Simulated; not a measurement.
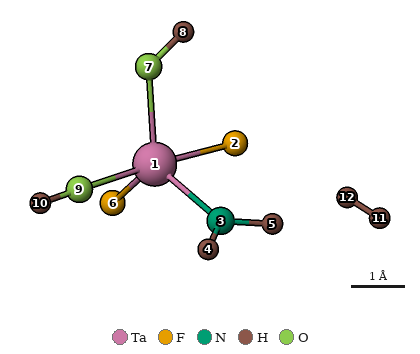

The starting structure (ball-and-stick view, seen at a tilt; atoms are numbered from 1 in the order of the input). Sticks mark near contacts. Bond lengths as drawn: F–Ta 1.90 to 1.92 Å, H–H 0.76 Å, H–N 1.02 Å, H–O 0.96 to 0.97 Å, N–Ta 1.98 Å and O–Ta 1.89 to 1.92 Å.

# Nudged elastic band of TaNH$_{6}$O$_{2}$F$_{2}$ (part 1 of 2)

TaNH$_{6}$O$_{2}$F$_{2}$, computed with RKS B3LYP-D4/def2-SVP.

The run did not end well. It belongs to a series of runs on one base structure; here: band between the two ends.

**The input**
```yaml
crystal:
  periodic: [false, false, false]
  atoms:
    - { symbol: Ta, position_ang: [-0.698147, -0.176041, 0.147047] }
    - { symbol: F, position_ang: [1.164254, 0.120922, -0.232998] }
    - { symbol: "N", position_ang: [-0.045401, -0.797831, 1.907153] }
    - { symbol: H, position_ang: [-0.628483, -1.14136, 2.665069] }
    - { symbol: H, position_ang: [0.940447, -0.78916, 2.158555] }
    - { symbol: F, position_ang: [-0.732337, -1.376754, -1.325519] }
    - { symbol: O, position_ang: [-0.976463, 1.708761, -0.069801] }
    - { symbol: H, position_ang: [-0.28096, 2.373546, -0.155018] }
    - { symbol: O, position_ang: [-2.489531, -0.528625, 0.625138] }
    - { symbol: H, position_ang: [-3.400032, -0.73589, 0.841298] }
    - { symbol: H, position_ang: [3.538241, -0.868275, 1.541936] }
    - { symbol: H, position_ang: [3.06631, -0.609394, 1.002838] }
basis:
  gaussian: { orbitals: def2-SVP }
hamiltonian:
  xc: b3lyp
  dispersion: d4
neb:
  order_check: false
  images: 7
  f_tol: 0.05
  max_iterations: 60
  final_atoms:
    - { symbol: Ta, position_ang: [-0.3816133, -0.38596999, 0.29235403] }
    - { symbol: F, position_ang: [1.99701007, 0.30970764, 0.04497423] }
    - { symbol: "N", position_ang: [-0.03121886, -0.29628694, 2.26604925] }
    - { symbol: H, position_ang: [0.48602885, -0.94569017, 2.85219376] }
    - { symbol: H, position_ang: [-0.28037918, 0.52935705, 2.81226116] }
    - { symbol: F, position_ang: [0.01954973, -0.86483404, -1.51617911] }
    - { symbol: O, position_ang: [-0.57528275, 1.50038019, 0.12635009] }
    - { symbol: H, position_ang: [0.08240151, 2.20531336, 0.05701157] }
    - { symbol: O, position_ang: [-2.0941124, -1.20186002, 0.3110584] }
    - { symbol: H, position_ang: [-2.68475186, -1.39177296, 1.04911122] }
    - { symbol: H, position_ang: [0.93696371, -1.64388896, 0.55948626] }
    - { symbol: H, position_ang: [1.98330247, -0.63455617, 0.25102713] }
  initial_path:
    images:
      - { positions_ang: [[-0.698147, -0.176041, 0.147047], [1.164254, 0.120922, -0.232998], [-0.045401, -0.797831, 1.907153], [-0.628483, -1.14136, 2.665069], [0.940447, -0.78916, 2.158555], [-0.732337, -1.376754, -1.325519], [-0.976463, 1.708761, -0.069801], [-0.28096, 2.373546, -0.155018], [-2.489531, -0.528625, 0.625138], [-3.400032, -0.73589, 0.841298], [3.538241, -0.868275, 1.541936], [3.06631, -0.609394, 1.002838]] }
      - { positions_ang: [[-0.54827367, -0.16079364, 0.10380336], [1.40216026, -0.0425073, -0.26773727], [0.03708182, -0.55548643, 1.95046566], [-0.47141642, -0.99969535, 2.69311368], [0.89466554, -0.32725957, 2.22322177], [-0.65951166, -1.12534874, -1.47113263], [-0.93293072, 1.72505911, -0.09108632], [-0.48314551, 2.30263291, 0.07380051], [-2.2063912, -0.80495634, 0.57126735], [-3.01242899, -0.90900536, 0.94774234], [2.7700337, -1.08584048, 1.45162687], [2.66805486, -0.83689981, 0.9206127]] }
      - { positions_ang: [[-0.39840035, -0.14554628, 0.06055971], [1.64006652, -0.2059366, -0.30247655], [0.11956463, -0.31314185, 1.99377831], [-0.31434983, -0.85803069, 2.72115837], [0.84888409, 0.13464086, 2.28788853], [-0.58668633, -0.87394348, -1.61674626], [-0.88939845, 1.74135721, -0.11237165], [-0.68533103, 2.23171981, 0.30261901], [-1.9232514, -1.08128768, 0.51739669], [-2.62482597, -1.08212072, 1.05418668], [2.0018264, -1.30340596, 1.36131774], [2.26979972, -1.06440561, 0.83838741]] }
      - { positions_ang: [[-0.24852702, -0.13029893, 0.01731607], [1.87797278, -0.3693659, -0.33721582], [0.20204745, -0.07079728, 2.03709097], [-0.15728325, -0.71636604, 2.74920305], [0.80310263, 0.59654128, 2.3525553], [-0.51386099, -0.62253822, -1.76235989], [-0.84586617, 1.75765532, -0.13365697], [-0.88751654, 2.16080672, 0.53143752], [-1.6401116, -1.35761902, 0.46352604], [-2.23722296, -1.25523608, 1.16063102], [1.2336191, -1.52097144, 1.27100861], [1.87154458, -1.29191142, 0.75616211]] }
      - { positions_ang: [[-0.0986537, -0.11505157, -0.02592758], [2.11587903, -0.5327952, -0.3719551], [0.28453026, 0.1715473, 2.08040363], [-0.00021667, -0.57470138, 2.77724773], [0.75732117, 1.05844171, 2.41722206], [-0.44103566, -0.37113296, -1.90797351], [-0.80233389, 1.77395343, -0.15494229], [-1.08970205, 2.08989363, 0.76025602], [-1.35697179, -1.63395036, 0.40965538], [-1.84961994, -1.42835144, 1.26707536], [0.4654118, -1.73853692, 1.18069947], [1.47328944, -1.51941723, 0.67393682]] }
      - { positions_ang: [[-0.1693936, -0.18278117, 0.05364283], [2.08616179, -0.32216949, -0.26772277], [0.20559298, 0.05458874, 2.12681504], [0.12134471, -0.66744858, 2.79598424], [0.49789609, 0.92617055, 2.51598184], [-0.32588931, -0.49455823, -1.81002491], [-0.74557111, 1.70556012, -0.08461919], [-0.79667616, 2.11874856, 0.58444491], [-1.54125694, -1.52592777, 0.38500614], [-2.05840292, -1.41920682, 1.21258432], [0.58329978, -1.71487493, 1.02539617], [1.6007927, -1.29820196, 0.56820939]] }
      - { positions_ang: [[-0.2401335, -0.25051078, 0.13321323], [2.05644455, -0.11154378, -0.16349043], [0.1266557, -0.06236982, 2.17322644], [0.24290609, -0.76019578, 2.81472075], [0.238471, 0.79389938, 2.61474161], [-0.21074296, -0.6179835, -1.71207631], [-0.68880832, 1.63716681, -0.0142961], [-0.50365027, 2.14760349, 0.40863379], [-1.72554209, -1.41790519, 0.36035689], [-2.2671859, -1.4100622, 1.15809329], [0.70118775, -1.69121294, 0.87009287], [1.72829596, -1.0769867, 0.46248197]] }
      - { positions_ang: [[-0.3108734, -0.31824038, 0.21278363], [2.02672731, 0.09908193, -0.0592581], [0.04771842, -0.17932838, 2.21963785], [0.36446747, -0.85294297, 2.83345725], [-0.02095409, 0.66162822, 2.71350139], [-0.09559662, -0.74140877, -1.61412771], [-0.63204554, 1.5687735, 0.056027], [-0.21062438, 2.17645843, 0.23282268], [-1.90982724, -1.3098826, 0.33570764], [-2.47596888, -1.40091758, 1.10360226], [0.81907573, -1.66755095, 0.71478956], [1.85579921, -0.85577143, 0.35675455]] }
      - { positions_ang: [[-0.3816133, -0.38596999, 0.29235403], [1.99701007, 0.30970764, 0.04497423], [-0.03121886, -0.29628694, 2.26604925], [0.48602885, -0.94569017, 2.85219376], [-0.28037918, 0.52935705, 2.81226116], [0.01954973, -0.86483404, -1.51617911], [-0.57528275, 1.50038019, 0.12635009], [0.08240151, 2.20531336, 0.05701157], [-2.0941124, -1.20186002, 0.3110584], [-2.68475186, -1.39177296, 1.04911122], [0.93696371, -1.64388896, 0.55948626], [1.98330247, -0.63455617, 0.25102713]] }
```

Hardware: 4 threads of Intel Xeon (Sapphire Rapids), 32 GiB of memory available, shared host.

Run as:
```bash
dft run input.yaml --threads 4 --pin off --max-ram 5120MiB --backend cpu --events-out ev --progress --plain --runs-dir out
```

**Log**
```
Engine: dft, x86_64-unknown-linux-gnu
Functional definition: B3LYP
  parameter a0 = 0.2
  parameter ax = 0.72
  parameter ac = 0.81
  exchange = (1 - a0 - ax)*slater_x + ax*b88_x + a0*exact_x
  correlation = (1 - ac)*vwn_rpa_c + ac*lyp_c
1391 factors; integrals over basis functions are off by at most 2.7e-4 eV
mean field evaluation 1: about -12646.7728 eV, gradient 1.0e2 eV
mean field evaluation 2: about -12531.5630 eV, gradient 2.6e2 eV
mean field evaluation 4: about -12665.8356 eV, gradient 1.7e1 eV
mean field evaluation 8: about -12666.3748 eV, gradient 5.1e-1 eV
mean field evaluation 16: about -12666.3753 eV, gradient 5.4e-5 eV
mean field -12666.37525197 eV, -465.4807049324 hartree, gradient 5.5e-5 eV, S^2 0.000000; 0 other end points of the search recorded, 0 dependent functions left out
the calculation of the forces begins
reference -12666.37557836 eV, -465.4807169271 hartree; 30, 30 occupied and 102, 102 virtual orbitals, 1391 factors
1395 factors; integrals over basis functions are off by at most 1.4e-3 eV
mean field evaluation 32: about -12664.7311 eV, gradient 3.1e-3 eV
mean field -12664.73112715 eV, -465.4202844598 hartree, gradient 3.0e-5 eV, S^2 0.000000; 0 other end points of the search recorded, 0 dependent functions left out
[... from here on the field's lines of each further geometry are left out, up to the last ...]
NEB iter   1: max|band force component| = 3.618e1 eV/Å  barrier→ = 7.5169 eV  barrier← = 5.9013 eV  Δτ_max = 0.2000 Å  (274 SCF iters)
NEB iter   2: max|band force component| = 4.065e0 eV/Å  barrier→ = 2.5499 eV  barrier← = 0.9343 eV  Δτ_max = 0.2000 Å  (258 SCF iters)
NEB iter   3: max|band force component| = 1.873e0 eV/Å  barrier→ = 1.9758 eV  barrier← = 0.3603 eV  Δτ_max = 0.2000 Å  (251 SCF iters)
NEB iter   4: max|band force component| = 1.393e0 eV/Å  barrier→ = 1.9268 eV  barrier← = 0.3112 eV  Δτ_max = 0.1998 Å  (237 SCF iters)
NEB iter   5: max|band force component| = 1.875e0 eV/Å  barrier→ = 1.8275 eV  barrier← = 0.2119 eV  Δτ_max = 0.1010 Å  (240 SCF iters)
NEB iter   6: max|band force component| = 6.556e0 eV/Å  barrier→ = 1.9839 eV  barrier← = 0.3684 eV  Δτ_max = 0.0501 Å  (228 SCF iters)
NEB iter   7: max|band force component| = 2.055e0 eV/Å  barrier→ = 1.7998 eV  barrier← = 0.1843 eV  Δτ_max = 0.1014 Å  (218 SCF iters)
NEB iter   8: max|band force component| = 2.027e0 eV/Å  barrier→ = 1.8065 eV  barrier← = 0.1910 eV  Δτ_max = 0.1006 Å  (225 SCF iters)
NEB iter   9: max|band force component| = 1.486e0 eV/Å  barrier→ = 1.7976 eV  barrier← = 0.1821 eV  Δτ_max = 0.2000 Å  (218 SCF iters)
NEB iter  10: max|band force component| = 1.769e0 eV/Å  barrier→ = 1.8124 eV  barrier← = 0.1968 eV  Δτ_max = 0.1010 Å  (237 SCF iters)
NEB iter  11: max|band force component| = 4.984e-1 eV/Å  barrier→ = 1.8333 eV  barrier← = 0.2178 eV  CI = image 7  Δτ_max = 0.2000 Å  (222 SCF iters)
NEB iter  12: max|band force component| = 8.073e-1 eV/Å  barrier→ = 1.8773 eV  barrier← = 0.2618 eV  CI = image 7  Δτ_max = 0.1009 Å  (228 SCF iters)
NEB iter  13: max|band force component| = 1.266e0 eV/Å  barrier→ = 1.8363 eV  barrier← = 0.2208 eV  CI = image 7  Δτ_max = 0.0503 Å  (219 SCF iters)
NEB iter  14: max|band force component| = 6.715e-1 eV/Å  barrier→ = 1.8550 eV  barrier← = 0.2394 eV  CI = image 7  Δτ_max = 0.1012 Å  (219 SCF iters)
NEB iter  15: max|band force component| = 3.512e-1 eV/Å  barrier→ = 1.8482 eV  barrier← = 0.2327 eV  CI = image 7  Δτ_max = 0.1002 Å  (215 SCF iters)
NEB iter  16: max|band force component| = 3.036e-1 eV/Å  barrier→ = 1.8387 eV  barrier← = 0.2231 eV  CI = image 7  Δτ_max = 0.1008 Å  (215 SCF iters)
NEB iter  17: max|band force component| = 1.657e-1 eV/Å  barrier→ = 1.8437 eV  barrier← = 0.2282 eV  CI = image 7  Δτ_max = 0.0501 Å  (219 SCF iters)
NEB iter  18: max|band force component| = 1.426e-1 eV/Å  barrier→ = 1.8442 eV  barrier← = 0.2286 eV  CI = image 7  Δτ_max = 0.0502 Å  (222 SCF iters)
NEB iter  19: max|band force component| = 1.419e-1 eV/Å  barrier→ = 1.8464 eV  barrier← = 0.2309 eV  CI = image 7  Δτ_max = 0.0504 Å  (223 SCF iters)
NEB iter  20: max|band force component| = 1.510e-1 eV/Å  barrier→ = 1.8376 eV  barrier← = 0.2221 eV  CI = image 7  Δτ_max = 0.0252 Å  (220 SCF iters)
NEB iter  21: max|band force component| = 1.486e-1 eV/Å  barrier→ = 1.8381 eV  barrier← = 0.2226 eV  CI = image 7  Δτ_max = 0.0503 Å  (217 SCF iters)
NEB iter  22: max|band force component| = 1.574e-1 eV/Å  barrier→ = 1.8459 eV  barrier← = 0.2304 eV  CI = image 7  Δτ_max = 0.1013 Å  (221 SCF iters)
NEB iter  23: max|band force component| = 2.892e-1 eV/Å  barrier→ = 1.8421 eV  barrier← = 0.2266 eV  CI = image 7  Δτ_max = 0.0503 Å  (212 SCF iters)
NEB iter  24: max|band force component| = 2.372e-1 eV/Å  barrier→ = 1.8441 eV  barrier← = 0.2286 eV  CI = image 7  Δτ_max = 0.1010 Å  (227 SCF iters)
NEB iter  25: max|band force component| = 1.538e-1 eV/Å  barrier→ = 1.8465 eV  barrier← = 0.2310 eV  CI = image 7  Δτ_max = 0.1011 Å  (221 SCF iters)
NEB iter  26: max|band force component| = 1.892e-1 eV/Å  barrier→ = 1.8623 eV  barrier← = 0.2467 eV  CI = image 7  Δτ_max = 0.0503 Å  (221 SCF iters)
NEB iter  27: max|band force component| = 1.906e-1 eV/Å  barrier→ = 1.8645 eV  barrier← = 0.2489 eV  CI = image 7  Δτ_max = 0.0506 Å  (215 SCF iters)
NEB iter  28: max|band force component| = 2.010e-1 eV/Å  barrier→ = 1.8696 eV  barrier← = 0.2540 eV  CI = image 7  Δτ_max = 0.1018 Å  (218 SCF iters)
NEB iter  29: max|band force component| = 2.668e-1 eV/Å  barrier→ = 1.8803 eV  barrier← = 0.2648 eV  CI = image 7  Δτ_max = 0.0508 Å  (222 SCF iters)
NEB iter  30: max|band force component| = 1.674e-1 eV/Å  barrier→ = 1.8626 eV  barrier← = 0.2470 eV  CI = image 7  Δτ_max = 0.1000 Å  (216 SCF iters)
NEB iter  31: max|band force component| = 3.104e-1 eV/Å  barrier→ = 1.8501 eV  barrier← = 0.2346 eV  CI = image 7  Δτ_max = 0.0501 Å  (225 SCF iters)
NEB iter  32: max|band force component| = 4.124e-1 eV/Å  barrier→ = 1.8430 eV  barrier← = 0.2275 eV  CI = image 7  Δτ_max = 0.1006 Å  (225 SCF iters)
NEB iter  33: max|band force component| = 7.131e-1 eV/Å  barrier→ = 1.8204 eV  barrier← = 0.2049 eV  CI = image 7  Δτ_max = 0.0989 Å  (222 SCF iters)
NEB iter  34: max|band force component| = 1.171e0 eV/Å  barrier→ = 1.7361 eV  barrier← = 0.1206 eV  CI = image 7  Δτ_max = 0.1967 Å  (222 SCF iters)
NEB iter  35: max|band force component| = 1.614e0 eV/Å  barrier→ = 1.5594 eV  barrier← = -0.0561 eV  CI = image 7  Δτ_max = 0.1934 Å  (238 SCF iters)
NEB iter  36: max|band force component| = 1.688e0 eV/Å  barrier→ = 1.4637 eV  barrier← = -0.1519 eV  CI = image 7  Δτ_max = 0.2000 Å  (225 SCF iters)
NEB iter  37: max|band force component| = 1.726e0 eV/Å  barrier→ = 1.4983 eV  barrier← = -0.1172 eV  CI = image 7  Δτ_max = 0.2000 Å  (230 SCF iters)
NEB iter  38: max|band force component| = 1.647e0 eV/Å  barrier→ = 1.5081 eV  barrier← = -0.1074 eV  CI = image 7  Δτ_max = 0.2000 Å  (229 SCF iters)
NEB iter  39: max|band force component| = 1.658e0 eV/Å  barrier→ = 1.4415 eV  barrier← = -0.1741 eV  CI = image 7  Δτ_max = 0.2000 Å  (237 SCF iters)
NEB iter  40: max|band force component| = 1.439e0 eV/Å  barrier→ = 1.4766 eV  barrier← = -0.1389 eV  CI = image 7  Δτ_max = 0.2000 Å  (239 SCF iters)
NEB iter  41: max|band force component| = 8.853e-1 eV/Å  barrier→ = 1.6771 eV  barrier← = 0.0616 eV  CI = image 7  Δτ_max = 0.2000 Å  (238 SCF iters)
NEB iter  42: max|band force component| = 7.011e-1 eV/Å  barrier→ = 1.7235 eV  barrier← = 0.1080 eV  CI = image 7  Δτ_max = 0.2000 Å  (236 SCF iters)
NEB iter  43: max|band force component| = 5.330e-1 eV/Å  barrier→ = 1.7211 eV  barrier← = 0.1055 eV  CI = image 7  Δτ_max = 0.2000 Å  (239 SCF iters)
NEB iter  44: max|band force component| = 7.078e-1 eV/Å  barrier→ = 1.7175 eV  barrier← = 0.1019 eV  CI = image 7  Δτ_max = 0.1019 Å  (250 SCF iters)
NEB iter  45: max|band force component| = 2.114e-1 eV/Å  barrier→ = 1.7119 eV  barrier← = 0.0964 eV  CI = image 7  Δτ_max = 0.2000 Å  (209 SCF iters)
NEB iter  46: max|band force component| = 2.809e-1 eV/Å  barrier→ = 1.7036 eV  barrier← = 0.0881 eV  CI = image 7  Δτ_max = 0.1008 Å  (240 SCF iters)
NEB iter  47: max|band force component| = 2.277e-1 eV/Å  barrier→ = 1.6974 eV  barrier← = 0.0819 eV  CI = image 7  Δτ_max = 0.1006 Å  (222 SCF iters)
NEB iter  48: max|band force component| = 2.269e-1 eV/Å  barrier→ = 1.6899 eV  barrier← = 0.0743 eV  CI = image 7  Δτ_max = 0.1008 Å  (219 SCF iters)
NEB iter  49: max|band force component| = 1.761e-1 eV/Å  barrier→ = 1.6846 eV  barrier← = 0.0691 eV  CI = image 7  Δτ_max = 0.1014 Å  (219 SCF iters)
NEB iter  50: max|band force component| = 1.726e-1 eV/Å  barrier→ = 1.6820 eV  barrier← = 0.0665 eV  CI = image 7  Δτ_max = 0.1008 Å  (219 SCF iters)
NEB iter  51: max|band force component| = 1.665e-1 eV/Å  barrier→ = 1.6793 eV  barrier← = 0.0638 eV  CI = image 7  Δτ_max = 0.1008 Å  (216 SCF iters)
NEB iter  52: max|band force component| = 2.638e-1 eV/Å  barrier→ = 1.6785 eV  barrier← = 0.0630 eV  CI = image 7  Δτ_max = 0.1006 Å  (222 SCF iters)
NEB iter  53: max|band force component| = 3.638e-1 eV/Å  barrier→ = 1.6790 eV  barrier← = 0.0634 eV  CI = image 7  Δτ_max = 0.1002 Å  (222 SCF iters)
NEB iter  54: max|band force component| = 2.669e-1 eV/Å  barrier→ = 1.6772 eV  barrier← = 0.0617 eV  CI = image 7  Δτ_max = 0.1997 Å  (218 SCF iters)
NEB iter  55: max|band force component| = 3.270e-1 eV/Å  barrier→ = 1.6771 eV  barrier← = 0.0615 eV  CI = image 7  Δτ_max = 0.1012 Å  (233 SCF iters)
NEB iter  56: max|band force component| = 2.506e-1 eV/Å  barrier→ = 1.6771 eV  barrier← = 0.0615 eV  CI = image 7  Δτ_max = 0.2000 Å  (221 SCF iters)
NEB iter  57: max|band force component| = 2.079e-1 eV/Å  barrier→ = 1.6771 eV  barrier← = 0.0615 eV  CI = image 7  Δτ_max = 0.2000 Å  (218 SCF iters)
NEB iter  58: max|band force component| = 2.872e-1 eV/Å  barrier→ = 1.6771 eV  barrier← = 0.0615 eV  CI = image 7  Δτ_max = 0.1003 Å  (230 SCF iters)
NEB iter  59: max|band force component| = 2.206e-1 eV/Å  barrier→ = 1.6770 eV  barrier← = 0.0615 eV  CI = image 7  Δτ_max = 0.1023 Å  (212 SCF iters)
the calculation of the forces begins
reference -12666.30650967 eV, -465.4781786996 hartree; 30, 30 occupied and 102, 102 virtual orbitals, 1391 factors
these checks for a lower state are left out or cut short: starts, cluster_reference, orbital_swaps, neighbouring_geometries, increment
1394 factors; integrals over basis functions are off by at most 1.5e-3 eV
mean field -12664.66494429 eV, -465.4178522843 hartree, gradient 6.3e-5 eV, S^2 0.000000; 0 other end points of the search recorded, 0 dependent functions left out
the calculation of the forces begins
reference -12664.66527275 eV, -465.4178643550 hartree; 30, 30 occupied and 102, 102 virtual orbitals, 1394 factors
NEB iter  60: max|band force component| = 1.689e-1 eV/Å  barrier→ = 1.6770 eV  barrier← = 0.0614 eV  CI = image 7  Δτ_max = 0.1022 Å  (212 SCF iters)
```

Run time: the B3LYP-D4/def2-SVP path search behind this (12 atoms in its input) lasted 16 min of wall time on 4 threads of Intel Xeon Platinum 8488C (Sapphire Rapids). The machine was shared, and the program was a development build.
